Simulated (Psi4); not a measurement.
# AlF3 (SMILES F[Al](F)F) at HF/6-311+G(d,p)

What is the energy change on altering one bond length of AlF3 at HF/6-311+G**? 

The results are computed with Psi4 1.11.

## 1. The molecule

The species is AlF3 (4 atoms), meant as a singlet with charge 0. As SMILES, `F[Al](F)F`. The coordinates come from a PBE0-D4/def2-TZVP relaxation.

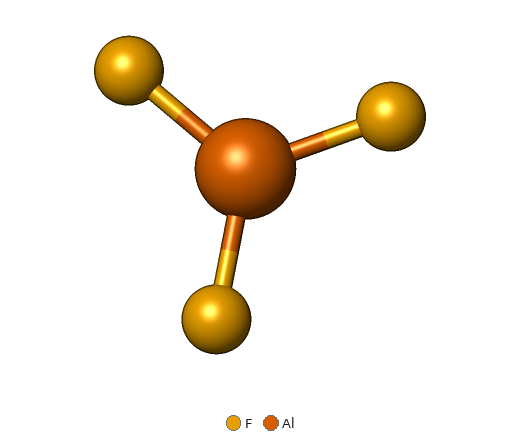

Viewed from a chosen angle; fluorine amber, aluminium orange.

## 2. Energy and gradient at HF/6-311+G(d,p)

job.json reads:

```json
{
 "schema_name": "qcschema_input",
 "schema_version": 1,
 "molecule": {
  "schema_name": "qcschema_molecule",
  "schema_version": 2,
  "symbols": ["F", "Al", "F", "F"],
  "geometry": [1.62404953, -1.3654972, 2.23019808, 0.0, -1.89e-05, 0.0, -2.72260402, -1.15751394, -0.85058463, 1.09855449, 2.52303004, -1.37957566],
  "molecular_charge": 0,
  "molecular_multiplicity": 1,
  "fix_symmetry": "c1",
  "fix_com": true,
  "fix_orientation": true
 },
 "driver": "gradient",
 "model": {
  "method": "hf",
  "basis": "6-311+G**"
 },
 "keywords": {
  "puream": true,
  "e_convergence": 1e-09,
  "d_convergence": 1e-08,
  "scf_type": "pk",
  "scf_properties": ["QUADRUPOLE", "MULLIKEN_CHARGES", "LOWDIN_CHARGES"]
 }
}
```

Command:

```bash
$ psi4 --qcschema job.json -n 1 --memory 2200MB
```

stdout:

```text
[...]
  Running in c1 symmetry.
[...]
  Nuclear repulsion =  159.600526173030318
[...]
  Multiplicity = 1
[...]
  Nalpha       = 20
  Nbeta        = 20
[...]
    Number of basis functions: 96
[...]
   @RHF iter   1:  -540.42166976066858   -1.33841e+00   6.77773e-03 DIIS/ADIIS
[...]
   @RHF iter  10:  -540.55331240131045   -1.59162e-12   1.36852e-09 DIIS
[...]
    Orbital Energies [Eh]
    ---------------------
    Doubly Occupied:
       1A    -58.571416     2A    -26.293016     3A    -26.293015
       4A    -26.293007     5A     -4.980423     6A     -3.298382
       7A     -3.297934     8A     -3.297934     9A     -1.589170
      10A     -1.576577    11A     -1.576576    12A     -0.741038
      13A     -0.698626    14A     -0.698625    15A     -0.673524
      16A     -0.665352    17A     -0.665352    18A     -0.654989
      19A     -0.654988    20A     -0.638081
[...]
  @RHF Final Energy:  -540.55331240131045
   => Energetics <=
    Nuclear Repulsion Energy =            159.6005261730303175
    One-Electron Energy =               -1073.9916296608166704
    Two-Electron Energy =                 373.8377910864759315
    Total Energy =                       -540.5533124013104498
[...]
 Multipole Moments:
 ------------------------------------------------------------------------------------
     Multipole            Electronic (a.u.)      Nuclear  (a.u.)        Total (a.u.)
 ------------------------------------------------------------------------------------
 L = 1.  Multiply by 2.5417464519 to convert [e a0] to [Debye]
 Dipole X            :         -0.0000003            0.0000000           -0.0000003
 Dipole Y            :          0.0000263           -0.0000756           -0.0000493
 Dipole Z            :         -0.0003646            0.0003401           -0.0000245
 Magnitude           :                                                    0.0000551
 L = 2.  Multiply by 1.3450342976 to convert [e a0^2] to [Debye ang]
 Quadrupole XX       :       -123.2853772          101.3123834          -21.9729938
 Quadrupole XY       :        -35.5821317           33.3495270           -2.2326047
[...]
  Mulliken Charges: (a.u.)
   Center  Symbol    Alpha    Beta     Spin     Total
       1     F     4.67784  4.67784  0.00000 -0.35568
       2    AL     5.96647  5.96647  0.00000  1.06705
       3     F     4.67784  4.67784  0.00000 -0.35568
       4     F     4.67784  4.67784  0.00000 -0.35569
   Total alpha = 20.00000, Total beta = 20.00000, Total charge = -0.00000
  Lowdin Charges: (a.u.)
   Center  Symbol    Alpha    Beta     Spin     Total
       1     F     4.69220  4.69220  0.00000 -0.38441
       2    AL     5.92339  5.92339  0.00000  1.15323
[...]
  -Total Gradient:
     Atom            X                  Y                   Z
    ------   -----------------  -----------------  -----------------
       1       -0.000984740496     0.000829482940    -0.001352801334
       2        0.000000972681    -0.000000354640    -0.000001259068
       3        0.001650768042     0.000702736358     0.000515707412
       4       -0.000667000227    -0.001531864658     0.000838352989
[...]
```

The result, in JSON:

```text
{
 "driver": "gradient",
 "model": {
  "method": "hf",
  "basis": "6-311+G**"
 },
 "success": true,
 "return_result": [-0.000984740495891756, 0.0008294829404799919, -0.0013528013337894829, 9.726810214846099e-07, -3.546399034427208e-07, -1.2590680388445298e-06, 0.0016507680416389947, 0.0007027363584131696, 0.0005157074123995492, -0.0006670002269634767, -0.0015318646583694362, 0.0008383529885272467],
 "properties": {
  "calcinfo_nbasis": 96,
  "calcinfo_nmo": 96,
  "calcinfo_nalpha": 20,
  "calcinfo_nbeta": 20,
  "calcinfo_natom": 4,
  "nuclear_repulsion_energy": 159.60052617303032,
  "return_energy": -540.5533124013104,
  "return_gradient": [-0.000984740495891756, 0.0008294829404799919, -0.0013528013337894829, 9.726810214846099e-07, -3.546399034427208e-07, -1.2590680388445298e-06, 0.0016507680416389947, 0.0007027363584131696, 0.0005157074123995492, -0.0006670002269634767, -0.0015318646583694362, 0.0008383529885272467],
  "scf_one_electron_energy": -1073.9916296608167,
  "scf_two_electron_energy": 373.83779108647593,
  "scf_dipole_moment": [-3.489451432248103e-07, -4.933422412456423e-05, -2.452972403821363e-05],
  "scf_total_energy": -540.5533124013104,
  "scf_total_gradient": [-0.000984740495891756, 0.0008294829404799919, -0.0013528013337894829, 9.726810214846099e-07, -3.546399034427208e-07, -1.2590680388445298e-06, 0.0016507680416389947, 0.0007027363584131696, 0.0005157074123995492, -0.0006670002269634767, -0.0015318646583694362, 0.0008383529885272467],
  "scf_iterations": 10
 }
}
```

Run time: 14 s. Hardware: 1 thread of Intel Xeon at 2.50GHz (Skylake/Cascade Lake), shared host; peak memory 0.35 GiB.

## 3. The distorted shape

run.py reads:

```python
import psi4

psi4.set_memory(2200000000)
psi4.set_num_threads(1)
psi4.set_output_file('alf3.out', False)

molecule = psi4.geometry("""
0 1
F      1.579744    -0.416345     1.405214
Al     0.720334     0.306235     0.225044
F     -1.440740    -0.612530    -0.450110
F      1.301664     1.641375    -0.504996
units angstrom
symmetry c1
""")

psi4.set_options({
    'basis': '6-311+G**',
    'puream': True,
    'e_convergence': 1e-09,
    'd_convergence': 1e-08,
    'scf_type': 'pk',
})

result, w = psi4.gradient('hf', return_wfn=True)
psi4.oeprop(w, 'WIBERG_LOWDIN_INDICES', 'DIPOLE', 'MULLIKEN_CHARGES')
print('gradient / Eh bohr^-1')
print(result.np.round(6))
print(f'energy = {w.energy():.10f} Eh')
for k, v in sorted(psi4.core.scalar_variables().items()):
    print(f'{k:45s} {v:18.10f}')
```

Command:

```bash
$ python run.py
```

alf3.out:

```text
[...]
  Running in c1 symmetry.
[...]
  Nuclear repulsion =  140.694585766858779
[...]
  Multiplicity = 1
[...]
  Nalpha       = 20
  Nbeta        = 20
[...]
    Number of basis functions: 96
[...]
   @RHF iter   1:  -540.23584148519080   -1.46456e+00   7.40906e-03 ADIIS/DIIS
[...]
   @RHF iter  12:  -540.42035108129380   -1.36424e-12   2.20032e-09 DIIS
[...]
    Orbital Energies [Eh]
    ---------------------
    Doubly Occupied:
       1A    -58.672848     2A    -26.337577     3A    -26.337571
       4A    -26.201828     5A     -5.071096     6A     -3.389989
       7A     -3.389385     8A     -3.386785     9A     -1.626998
      10A     -1.618409    11A     -1.429294    12A     -0.769247
      13A     -0.731915    14A     -0.713203    15A     -0.708232
      16A     -0.695445    17A     -0.688946    18A     -0.536773
      19A     -0.536734    20A     -0.521328
[...]
  @RHF Final Energy:  -540.42035108129380
   => Energetics <=
    Nuclear Repulsion Energy =            140.6945857668587792
    One-Electron Energy =               -1035.5026681101589929
    Two-Electron Energy =                 354.3877312620063549
    Total Energy =                       -540.4203510812938021
[...]
  -Total Gradient:
     Atom            X                  Y                   Z
    ------   -----------------  -----------------  -----------------
       1        0.008801953242     0.000429528168     0.005526463610
       2        0.065412266494     0.027808958301     0.020434320286
       3       -0.082168493323    -0.034932937633    -0.025670737999
       4        0.007954273587     0.006694451164    -0.000290045897
[...]
 Multipole Moments:
 ------------------------------------------------------------------------------------
     Multipole            Electronic (a.u.)      Nuclear  (a.u.)        Total (a.u.)
 ------------------------------------------------------------------------------------
 L = 1.  Multiply by 2.5417464519 to convert [e a0] to [Debye]
 Dipole X            :          1.2158316            0.0671954            1.2830270
 Dipole Y            :          0.5168598            0.0285639            0.5454238
 Dipole Z            :          0.3798233            0.0209911            0.4008144
 Magnitude           :                                                    1.4506197
[...]
  Mulliken Charges: (a.u.)
   Center  Symbol    Alpha    Beta     Spin     Total
       1     F     4.66401  4.66401  0.00000 -0.32801
       2    AL     5.83519  5.83519  0.00000  1.32962
       3     F     4.83680  4.83680  0.00000 -0.67360
       4     F     4.66400  4.66400  0.00000 -0.32801
   Total alpha = 20.00000, Total beta = 20.00000, Total charge =  0.00000
  Wiberg Bond Indices using Orthogonal Lowdin Orbitals:
[...]
```

Standard output:

```text
gradient / Eh bohr^-1
[[ 0.008802  0.00043   0.005526]
 [ 0.065412  0.027809  0.020434]
 [-0.082168 -0.034933 -0.025671]
 [ 0.007954  0.006694 -0.00029 ]]
energy = -540.4203510813 Eh
CURRENT ENERGY                                   -540.4203510813
CURRENT REFERENCE ENERGY                         -540.4203510813
DD SOLVATION ENERGY                                 0.0000000000
HF KINETIC ENERGY                                 539.7345370291
HF POTENTIAL ENERGY                             -1080.1548881104
HF TOTAL ENERGY                                  -540.4203510813
HF VIRIAL RATIO                                     2.0012706507
NUCLEAR REPULSION ENERGY                          140.6945857669
ONE-ELECTRON ENERGY                             -1035.5026681102
PCM POLARIZATION ENERGY                             0.0000000000
PE ENERGY                                           0.0000000000
SCF ITERATION ENERGY                             -540.4203510813
SCF ITERATIONS                                     12.0000000000
SCF TOTAL ENERGY                                 -540.4203510813
TWO-ELECTRON ENERGY                               354.3877312620
```

Wall time 13 s (1 thread of Intel Xeon at 2.50GHz (Skylake/Cascade Lake), shared host); peak memory 0.35 GiB.

## 4. What came out

At HF/6-311+G**:

| quantity | value |
| --- | --- |
| first shape: total energy | -540.55331 Eh |
| first shape: dipole moment | 0.00 D |
| first shape: HOMO energy | -17.36 eV |
| first shape: LUMO energy | 0.61 eV |
| first shape: HOMO–LUMO gap | 17.97 eV |
| first shape: largest force on an atom | 0.096 eV/Å |
| distorted shape: total energy | -540.42035 Eh |
| distorted shape: dipole moment | 3.69 D |
| distorted shape: HOMO energy | -14.19 eV |
| distorted shape: LUMO energy | -1.00 eV |
| distorted shape: HOMO–LUMO gap | 13.19 eV |
| distorted shape: largest force on an atom | 4.777 eV/Å |
| energy change with the Al2–F3 bond stretched from 1.629 to 2.443 Å | 3.618 eV |

What this shows: With the Al2–F3 bond stretched from 1.629 to 2.443 Å the energy rises by 3.62 eV (83 kcal/mol). The first shape isn't relaxed at this level, so the change isn't measured from a minimum. Mulliken charges (first shape) run from -0.36 on F4 to +1.07 on Al2; in a basis this large or diffuse they mean little. Mulliken charges (distorted shape) run from -0.67 on F3 to +1.33 on Al2; in a basis this large or diffuse they mean little.
